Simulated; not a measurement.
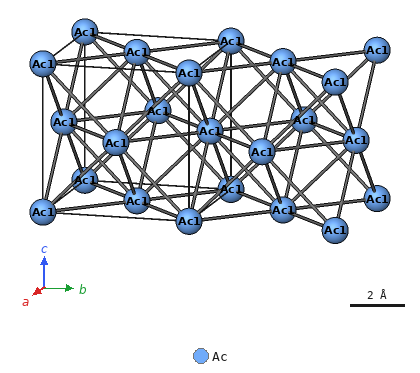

**Figure 1.** The structure (ball-and-stick view of the cell 4 times as large as that of the calculation, set on its symmetry axes, repeated 1 × 2 × 1, seen slightly off an axis; atoms are numbered from 1 in the order of the input). Near neighbours in the crystal (not all of them lie inside the picture): Ac has 12 Ac at 4.01 Å.

Single-point calculation, with input and output: Ac

System: Ac (Fm-3m, 1 atom in the cell).
Method: DFT, PBE, plane waves, PAW.

The input
```yaml
crystal:
  lattice:
    - [0.0, 2.8345137147, 2.8345137147]
    - [2.8345137147, 0.0, 2.8345137147]
    - [2.8345137147, 2.8345137147, 0.0]
  atoms:
    - { symbol: Xx, position: [0.0, 0.0, 0.0] }
basis:
  ecutwfc: 600
  ecutrho_ratio: 5
kpoints:
  mp_grid: { grid: [14, 14, 14] }
hamiltonian:
  xc: pbe
scf:
  occupations: { method: gaussian, width: 0.05 }
  max_iter: 60
output:
  forces: true
  stress: true
```

Launch command:
```bash
dft run input.yaml --threads 8 --pin off --max-ram 12288MiB --backend cpu --events-out ev --progress --plain --runs-dir out
```

What the program printed
```
Error: YAML parse error: error: line 7 column 17: `Xx` is not an element symbol (H … Og, case-exact)
 --> <input>:7:17
  |
5 |     - [2.8345137147, 2.8345137147, 0.0]
6 |   atoms:
7 |     - { symbol: Xx, position: [0.0, 0.0, 0.0] }
  |                 ^ `Xx` is not an element symbol (H … Og, case-exact)
8 | basis:
9 |   ecutwfc: 600
  |
```

Outcome

| quantity | value |
| --- | --- |
| outcome | refused by the program |
| space group (tolerance 0.01 Å) | Fm-3m (225) |
| hardware | 8 threads of Intel Xeon (Granite Rapids), 64 GiB of memory available, shared host |

What went wrong

This input holds a deliberate fault: an unknown element (`crystal.atoms[0].symbol`). The program refused the input: “YAML parse error: error: line 7 column 17: `Xx` is not an element symbol (H … Og, case-exact) --> <input>:7:17 | 5 | - [2.8345137147, 2.8345137147, 0.0] 6 | atoms: 7 | - { symbol: Xx, position: [0.0, 0.0, 0.0] } | ^ `Xx` is not an element symbol (H … Og, case-exact) 8 | basis: 9 | ecutwfc: 600 |”

Time and hardware: the run behind this lasted 0.02 s of wall time on 8 threads of Intel Xeon 6975P-C (Granite Rapids). The machine was shared with other jobs. The program was a development build.
